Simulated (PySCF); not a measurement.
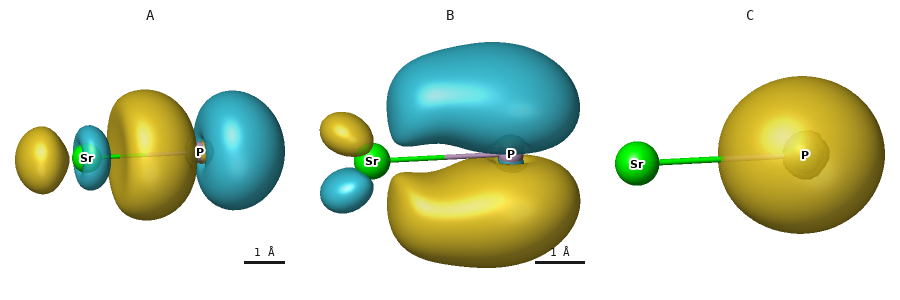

The picture shows: SrP (quartet). Three frontier β-spin orbitals, each drawn at the value that holds 80 % of its norm (yellow and cyan are the two phases), in no order; of a degenerate pair one member is drawn.

Core potentials replace the inner electrons of Sr.

All numbers below come from PySCF 2.14.0, PBE0/def2-SVPD, non-relativistic Hamiltonian with scalar-relativistic core potentials where named, at a bond length of 2.944 Å.

**Name the orbitals and rank them from lowest to highest energy.**

Orbital C: σ, occupied in this spin, −12.49 eV; mainly on P (95 %).
Orbital A: σ, occupied in this spin, −5.04 eV; mainly on P (65 %).
Orbital B: π, empty in this spin, −2.22 eV; mainly on P (70 %).
